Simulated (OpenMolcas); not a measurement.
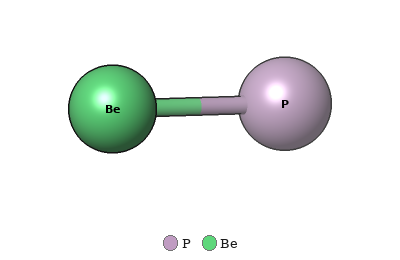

Figure 1. The molecule at the reference distance of 2.022 Å.

## Run report: PBe⁺, relativistic diatomic calculation (part 1 of 2)

PBe⁺. Computed at this level: SA-CASSCF(6,8)/XMS-CASPT2 + RASSI spin-orbit (X2C scalar, AMFI), ANO-RCC-VTZP (OpenMolcas).

**The input**
```
&GATEWAY
Coord
2
angstrom
P 0.0 0.0 0.0
Be 0.0 0.0 2.0220
Basis=ANO-RCC-VTZP
Group=XY
RX2C
AMFI
ANGMom
0.0 0.0 0.0
RICD
&SEWARD
&GUESSORB
&RASSCF
FileOrb=$CurrDir/o11.orb
Symmetry=1
Spin=1
nActEl=6 0 0
Inactive=4 2
RAS2=4 4
CIRoot=7 7 1
Linear
Iterations=120 100
OrbListing=Nothing
PRWF=0.15
>>COPY $Project.RasOrb $CurrDir/o11.orb
>>COPY $Project.rasscf.h5 $CurrDir/r11.h5
&CASPT2
XMultistate=all
Imaginary=0.2
IPEA=0.25
MaxIter=40
>>COPY $Project.JobMix JOB001
&RASSCF
CIOnly
FileOrb=$CurrDir/ref.orb
Symmetry=1
Spin=5
nActEl=6 0 0
Inactive=4 2
RAS2=4 4
CIRoot=1 1 1
Linear
Iterations=120 100
OrbListing=Nothing
PRWF=0.15
>>COPY $Project.RasOrb $CurrDir/o51.orb
>>COPY $Project.rasscf.h5 $CurrDir/r51.h5
&CASPT2
XMultistate=all
Imaginary=0.2
IPEA=0.25
MaxIter=40
>>COPY $Project.JobMix JOB002
&RASSCF
FileOrb=$CurrDir/o32.orb
Symmetry=2
Spin=3
nActEl=6 0 0
Inactive=4 2
RAS2=4 4
CIRoot=8 8 1
Linear
Iterations=120 100
OrbListing=Nothing
PRWF=0.15
>>COPY $Project.RasOrb $CurrDir/o32.orb
>>COPY $Project.rasscf.h5 $CurrDir/r32.h5
&CASPT2
XMultistate=all
Imaginary=0.2
IPEA=0.25
MaxIter=40
>>COPY $Project.JobMix JOB003
&RASSCF
FileOrb=$CurrDir/o12.orb
Symmetry=2
Spin=1
nActEl=6 0 0
Inactive=4 2
RAS2=4 4
CIRoot=6 6 1
Linear
Iterations=120 100
OrbListing=Nothing
PRWF=0.15
>>COPY $Project.RasOrb $CurrDir/o12.orb
>>COPY $Project.rasscf.h5 $CurrDir/r12.h5
&CASPT2
XMultistate=all
Imaginary=0.2
IPEA=0.25
MaxIter=40
>>COPY $Project.JobMix JOB004
&RASSCF
CIOnly
FileOrb=$CurrDir/ref.orb
Symmetry=2
Spin=5
nActEl=6 0 0
Inactive=4 2
RAS2=4 4
CIRoot=2 2 1
Linear
Iterations=120 100
OrbListing=Nothing
PRWF=0.15
>>COPY $Project.RasOrb $CurrDir/o52.orb
>>COPY $Project.rasscf.h5 $CurrDir/r52.h5
&CASPT2
XMultistate=all
Imaginary=0.2
IPEA=0.25
MaxIter=40
>>COPY $Project.JobMix JOB005
&RASSI
Nr of JobIphs=5 7 1 8 6 2
1 2 3 4 5 6 7
1
1 2 3 4 5 6 7 8
1 2 3 4 5 6
1 2
SpinOrbit
EJob
Omega
MEES
MESO
Properties=4
'AngMom' 3 'Mltpl  1' 1 'Mltpl  1' 2 'Mltpl  1' 3
Thrs=1.0d-4
>>COPY $Project.rassi.h5 $CurrDir/so.h5
```

The first orbital files come from an earlier step.

Hardware: 1 CPU thread, shared host.

Command:
```bash
pymolcas m.inp (one call a module block, same work directory)
```

**Log (extracts)**
```
++    Wave function specifications:
      Number of closed shell electrons          12
      Number of electrons in active shells       6
      Number of inactive orbitals                6
      Number of active orbitals                  8
      Number of secondary orbitals              50
      Spin quantum number                      0.0
      State symmetry                             1
++    Orbital specifications:
      Symmetry species                           1   2
                                                 a   b
      Frozen orbitals                            0   0
      Inactive orbitals                          4   2
      Active orbitals                            4   4
      RAS2 orbitals                              4   4
      Secondary orbitals                        26  24
      Number of basis functions                 34  30
      printout of CI-coefficients larger than  0.15 for root  1
      energy=    -355.864520
      conf/sym  1111 2222     Coeff  Weight
            32  u2d0 ud00  -0.22771 0.05185
            61  0220 2000  -0.23432 0.05491
            62  0220 ud00  -0.86729 0.75219
            63  0220 0200   0.23432 0.05491
      printout of CI-coefficients larger than  0.15 for root  2
      energy=    -355.864520
      conf/sym  1111 2222     Coeff  Weight
            31  u2d0 2000   0.16101 0.02592
            33  u2d0 0200  -0.16101 0.02592
            61  0220 2000   0.61326 0.37609
            62  0220 ud00  -0.33138 0.10981
            63  0220 0200  -0.61326 0.37609
      printout of CI-coefficients larger than  0.15 for root  3
      energy=    -355.848498
      conf/sym  1111 2222     Coeff  Weight
            61  0220 2000  -0.64468 0.41561
            63  0220 0200  -0.64468 0.41561
      printout of CI-coefficients larger than  0.15 for root  4
      energy=    -355.772149
      conf/sym  1111 2222     Coeff  Weight
            65  0220 0ud0  -0.21906 0.04799
            67  0220 u00d   0.21906 0.04799
           217  u2u0 dd00   0.91144 0.83071
      printout of CI-coefficients larger than  0.15 for root  5
      energy=    -355.736735
      conf/sym  1111 2222     Coeff  Weight
            31  u2d0 2000  -0.37834 0.14314
            32  u2d0 ud00  -0.66050 0.43625
            33  u2d0 0200   0.37835 0.14314
            64  0220 u0d0  -0.19732 0.03893
            65  0220 0ud0  -0.20997 0.04409
            67  0220 u00d  -0.20997 0.04409
            68  0220 0u0d   0.19732 0.03893
      printout of CI-coefficients larger than  0.15 for root  6
      energy=    -355.736735
      conf/sym  1111 2222     Coeff  Weight
            31  u2d0 2000  -0.46704 0.21813
            32  u2d0 ud00   0.53506 0.28629
            33  u2d0 0200   0.46704 0.21813
            64  0220 u0d0  -0.20997 0.04409
            65  0220 0ud0   0.19732 0.03893
            67  0220 u00d   0.19732 0.03893
            68  0220 0u0d   0.20997 0.04409
      printout of CI-coefficients larger than  0.15 for root  7
      energy=    -355.724317
      conf/sym  1111 2222     Coeff  Weight
            65  0220 0ud0  -0.64883 0.42099
            67  0220 u00d   0.64883 0.42099
           217  u2u0 dd00  -0.28526 0.08137
      Natural orbitals and occupation numbers for root  1
      sym 1:   0.059179   1.981919   1.913541   0.010893
      sym 2:   0.980481   0.980481   0.036753   0.036753
      Natural orbitals and occupation numbers for root  2
      sym 1:   0.059179   1.981919   1.913541   0.010893
      sym 2:   0.980481   0.980481   0.036753   0.036753
      Natural orbitals and occupation numbers for root  3
      sym 1:   0.054406   1.954496   1.882466   0.010650
      sym 2:   1.008413   1.008413   0.040578   0.040578
      Natural orbitals and occupation numbers for root  4
      sym 1:   0.898398   1.964659   1.094885   0.033943
      sym 2:   0.948159   0.948159   0.055898   0.055898
      Natural orbitals and occupation numbers for root  5
      sym 1:   0.571425   1.976498   1.397682   0.020507
      sym 2:   0.905216   0.905218   0.111727   0.111728
      Natural orbitals and occupation numbers for root  6
      sym 1:   0.571425   1.976497   1.397682   0.020507
      sym 2:   0.905216   0.905218   0.111727   0.111728
      Natural orbitals and occupation numbers for root  7
      sym 1:   0.116275   1.965439   1.843948   0.026425
      sym 2:   0.575531   0.575531   0.448426   0.448426
      RASSCF energy for state  7                   -355.72431680
::    RASSCF root number  1 Total energy:   -355.86451995
::    RASSCF root number  2 Total energy:   -355.86451995
::    RASSCF root number  3 Total energy:   -355.84849816
::    RASSCF root number  4 Total energy:   -355.77214934
::    RASSCF root number  5 Total energy:   -355.73673531
::    RASSCF root number  6 Total energy:   -355.73673531
::    RASSCF root number  7 Total energy:   -355.72431680
      Von Neumann Entropy (Root   1) =  1.48550
++    Wave function specifications:
      Number of closed shell electrons           0
      Number of electrons in active shells       6
      Number of inactive orbitals                0
      Number of active orbitals                  8
      Number of secondary orbitals              50
      Spin quantum number                      0.0
      State symmetry                             1
      Number of CSFs                           600
      Number of CASSCF root(s) available         7
      CASPT2 state passed to geometry opt.       7
      A file JOBMIX will be created
      This is a MULTI-STATE CASSCF reference
      Number of CI roots used                    7
      These are:                                 1   2   3   4   5   6   7
      Off-diagonal elements of Heff are computed
  FINAL CASPT2 RESULT:
      Reference energy:        -355.8645199522
      E2 (Non-variational):      -0.0960066306
      Shift correction:          -0.0015673895
      E2 (Variational):          -0.0975740201
      Total energy:            -355.9620939722
      Reference weight:           0.94797
  FINAL CASPT2 RESULT:
      Reference energy:        -355.8645199522
      E2 (Non-variational):      -0.0960101811
      Shift correction:          -0.0015679221
      E2 (Variational):          -0.0975781032
      Total energy:            -355.9620980554
      Reference weight:           0.94796
  FINAL CASPT2 RESULT:
      Reference energy:        -355.8484981631
      E2 (Non-variational):      -0.0885645597
      Shift correction:          -0.0015353400
      E2 (Variational):          -0.0900998997
      Total energy:            -355.9385980628
      Reference weight:           0.95197
  FINAL CASPT2 RESULT:
      Reference energy:        -355.7721493447
      E2 (Non-variational):      -0.0816091558
      Shift correction:          -0.0016860725
      E2 (Variational):          -0.0832952283
      Total energy:            -355.8554445729
      Reference weight:           0.95220
  FINAL CASPT2 RESULT:
      Reference energy:        -355.7367353089
      E2 (Non-variational):      -0.0912376109
      Shift correction:          -0.0021957530
      E2 (Variational):          -0.0934333639
      Total energy:            -355.8301686728
      Reference weight:           0.94630
  FINAL CASPT2 RESULT:
      Reference energy:        -355.7367353089
      E2 (Non-variational):      -0.0913015426
      Shift correction:          -0.0021993276
      E2 (Variational):          -0.0935008702
      Total energy:            -355.8302361791
      Reference weight:           0.94621
  FINAL CASPT2 RESULT:
      Reference energy:        -355.7243167967
      E2 (Non-variational):      -0.0912881831
      Shift correction:          -0.0031403601
      E2 (Variational):          -0.0944285433
      Total energy:            -355.8187453399
      Reference weight:           0.94339
       Total XMS-CASPT2 energies:
::    XMS-CASPT2 Root  1     Total energy:   -355.96049737
::    XMS-CASPT2 Root  2     Total energy:   -355.96045970
::    XMS-CASPT2 Root  3     Total energy:   -355.93859806
::    XMS-CASPT2 Root  4     Total energy:   -355.85534512
::    XMS-CASPT2 Root  5     Total energy:   -355.83186005
::    XMS-CASPT2 Root  6     Total energy:   -355.83177975
::    XMS-CASPT2 Root  7     Total energy:   -355.81884479
++    Wave function specifications:
      Number of closed shell electrons          12
      Number of electrons in active shells       6
      Number of inactive orbitals                6
      Number of active orbitals                  8
      Number of secondary orbitals              50
      Spin quantum number                      2.0
      State symmetry                             1
      printout of CI-coefficients larger than  0.15 for root  1
      energy=    -355.844796
      conf/sym  1111 2222     Coeff  Weight
             7  u2u0 uu00   0.96533 0.93187
      Natural orbitals and occupation numbers for root  1
      sym 1:   0.996475   1.969128   1.000954   0.019631
      sym 2:   0.996522   0.996522   0.010384   0.010384
      RASSCF energy for state  1                   -355.84479616
::    RASSCF root number  1 Total energy:   -355.84479616
      Von Neumann Entropy (Root   1) =  2.16848
++    Wave function specifications:
      Number of closed shell electrons           0
      Number of electrons in active shells       6
      Number of inactive orbitals                0
      Number of active orbitals                  8
      Number of secondary orbitals              50
      Spin quantum number                      2.0
      State symmetry                             1
      Number of CSFs                           212
      Number of CASSCF root(s) available         1
      CASPT2 state passed to geometry opt.       1
      A file JOBMIX will be created
      This is a CASSCF or RASSCF reference function
  FINAL CASPT2 RESULT:
      Reference energy:        -355.8447961572
      E2 (Non-variational):      -0.0716506142
      Shift correction:          -0.0012278590
      E2 (Variational):          -0.0728784731
      Total energy:            -355.9176746304
      Reference weight:           0.96012
++    Wave function specifications:
      Number of closed shell electrons          12
      Number of electrons in active shells       6
      Number of inactive orbitals                6
      Number of active orbitals                  8
      Number of secondary orbitals              50
      Spin quantum number                      1.0
      State symmetry                             2
      printout of CI-coefficients larger than  0.15 for root  1
      energy=    -355.828452
      conf/sym  1111 2222     Coeff  Weight
             9  u220 u000   0.92420 0.85415
           194  02u0 u200  -0.21936 0.04812
      printout of CI-coefficients larger than  0.15 for root  2
      energy=    -355.828452
      conf/sym  1111 2222     Coeff  Weight
            10  u220 0u00   0.92420 0.85415
           193  02u0 2u00   0.21936 0.04812
      printout of CI-coefficients larger than  0.15 for root  3
      energy=    -355.822580
      conf/sym  1111 2222     Coeff  Weight
             9  u220 u000   0.22369 0.05004
           193  02u0 2u00   0.26822 0.07194
           194  02u0 u200   0.85042 0.72322
           211  02u0 uu0d  -0.21901 0.04797
      printout of CI-coefficients larger than  0.15 for root  4
      energy=    -355.822580
      conf/sym  1111 2222     Coeff  Weight
            10  u220 0u00  -0.22369 0.05004
           193  02u0 2u00   0.85042 0.72322
           194  02u0 u200  -0.26822 0.07194
           199  02u0 uud0  -0.21901 0.04797
      printout of CI-coefficients larger than  0.15 for root  5
      energy=    -355.700424
      conf/sym  1111 2222     Coeff  Weight
           121  u200 2u00   0.22618 0.05116
           122  u200 u200   0.24117 0.05816
           197  02u0 udu0   0.23677 0.05606
           198  02u0 02u0   0.33296 0.11086
           199  02u0 uud0   0.42679 0.18215
           202  02u0 200u  -0.31397 0.09858
           204  02u0 ud0u  -0.24650 0.06076
           211  02u0 uu0d   0.46659 0.21770
      printout of CI-coefficients larger than  0.15 for root  6
      energy=    -355.700424
      conf/sym  1111 2222     Coeff  Weight
           121  u200 2u00   0.24117 0.05816
           122  u200 u200  -0.22618 0.05116
           197  02u0 udu0   0.24625 0.06064
           198  02u0 02u0  -0.31397 0.09858
           199  02u0 uud0   0.46659 0.21770
           202  02u0 200u  -0.33296 0.11086
           204  02u0 ud0u   0.23700 0.05617
           211  02u0 uu0d  -0.42679 0.18215
      printout of CI-coefficients larger than  0.15 for root  7
      energy=    -355.676026
      conf/sym  1111 2222     Coeff  Weight
           121  u200 2u00  -0.25709 0.06610
           122  u200 u200  -0.48115 0.23151
           196  02u0 duu0  -0.21224 0.04504
           197  02u0 udu0   0.25717 0.06614
           198  02u0 02u0   0.23328 0.05442
           203  02u0 du0u  -0.62777 0.39410
           266  0u20 u200  -0.15704 0.02466
      printout of CI-coefficients larger than  0.15 for root  8
      energy=    -355.676026
      conf/sym  1111 2222     Coeff  Weight
           121  u200 2u00   0.48115 0.23151
           122  u200 u200  -0.25709 0.06610
           196  02u0 duu0   0.41589 0.17297
           197  02u0 udu0  -0.48477 0.23501
           202  02u0 200u   0.23328 0.05442
           203  02u0 du0u  -0.32884 0.10813
           265  0u20 2u00   0.15704 0.02466
      Natural orbitals and occupation numbers for root  1
      sym 1:   0.923810   1.965019   1.883615   0.023636
      sym 2:   0.999183   0.165403   0.018390   0.020943
      Natural orbitals and occupation numbers for root  2
      sym 1:   0.923810   1.965019   1.883615   0.023636
      sym 2:   0.165403   0.999183   0.020943   0.018390
      Natural orbitals and occupation numbers for root  3
      sym 1:   0.078089   1.967089   1.048067   0.019351
      sym 2:   0.981017   1.788932   0.027139   0.090316
      Natural orbitals and occupation numbers for root  4
      sym 1:   0.078089   1.967089   1.048067   0.019351
      sym 2:   1.788932   0.981017   0.090316   0.027139
      Natural orbitals and occupation numbers for root  5
      sym 1:   0.136542   1.912301   0.932733   0.014872
      sym 2:   0.787450   1.372240   0.241346   0.602516
      Natural orbitals and occupation numbers for root  6
      sym 1:   0.136542   1.912301   0.932733   0.014872
      sym 2:   1.372240   0.787450   0.602516   0.241346
      Natural orbitals and occupation numbers for root  7
      sym 1:   0.333790   1.916240   0.729659   0.024309
      sym 2:   0.924125   1.413022   0.089632   0.569223
      Natural orbitals and occupation numbers for root  8
      sym 1:   0.333790   1.916240   0.729659   0.024309
      sym 2:   1.413022   0.924125   0.569223   0.089632
      RASSCF energy for state  8                   -355.67602624
::    RASSCF root number  1 Total energy:   -355.82845181
::    RASSCF root number  2 Total energy:   -355.82845181
::    RASSCF root number  3 Total energy:   -355.82257955
::    RASSCF root number  4 Total energy:   -355.82257955
::    RASSCF root number  5 Total energy:   -355.70042449
::    RASSCF root number  6 Total energy:   -355.70042449
::    RASSCF root number  7 Total energy:   -355.67602624
::    RASSCF root number  8 Total energy:   -355.67602624
      Von Neumann Entropy (Root   1) =  1.62551
++    Wave function specifications:
      Number of closed shell electrons           0
      Number of electrons in active shells       6
      Number of inactive orbitals                0
      Number of active orbitals                  8
      Number of secondary orbitals              50
      Spin quantum number                      1.0
      State symmetry                             2
      Number of CSFs                           768
      Number of CASSCF root(s) available         8
      CASPT2 state passed to geometry opt.       8
      A file JOBMIX will be created
      This is a MULSPIN-FREE ENERGIES:
  (Shifted by EMIN (a.u.) =       -355.9604973730)
 SF State       Relative EMIN(au)   Rel lowest level(eV)    D:o, cm**(-1)      Abs_M
     1             0.0000000000        0.0000000000              0.0000         2.0
     2             0.0000376683        0.0010250054              8.2672         2.0
     3             0.0218993093        0.5959105627           4806.3428         0.0
     8             0.0428227426        1.1652661889           9398.5056         0.0
     9             0.0441611341        1.2016856759           9692.2486         1.0
    10             0.0441611341        1.2016856759           9692.2486         1.0
    11             0.0463613316        1.2615561012          10175.1362         1.0
    12             0.0463613316        1.2615561012          10175.1362         1.0
    17             0.0497965285        1.3550325717          10929.0747         1.0
    18             0.0497965285        1.3550325717          10929.0747         1.0
    19             0.0825327433        2.2458303564          18113.8434         1.0
    20             0.0825327433        2.2458303564          18113.8434         1.0
     4             0.1051522524        2.8613385555          23078.2518         0.0
     5             0.1286373200        3.5003998000          28232.6284         2.0
     6             0.1287176241        3.5025849864          28250.2531         2.0
    23             0.1345155592        3.6603548375          29522.7528         1.0
    24             0.1345155672        3.6603550559          29522.7545         1.0
     7             0.1416525816        3.8545631097          31089.1481         0.0
    13             0.1721724408        4.6850507885          37787.4830         1.0
    14             0.1721724408        4.6850507885          37787.4830         1.0
    16             0.1951054192        5.3090889200          42820.6900         1.0
    15             0.1951054192        5.3090889200          42820.6900         1.0
    21             0.1980757333        5.3899152847          43472.5985         1.0
    22             0.1980757333        5.3899152847          43472.5985         1.0
```

(Continued in part 2.) Outcome of the run: converged; components of a degenerate state are split by 18 cm⁻¹.

Timing: the OpenMolcas run behind this (2 atoms in its input) needed 32 s (wall time) on one thread (processor not recorded).
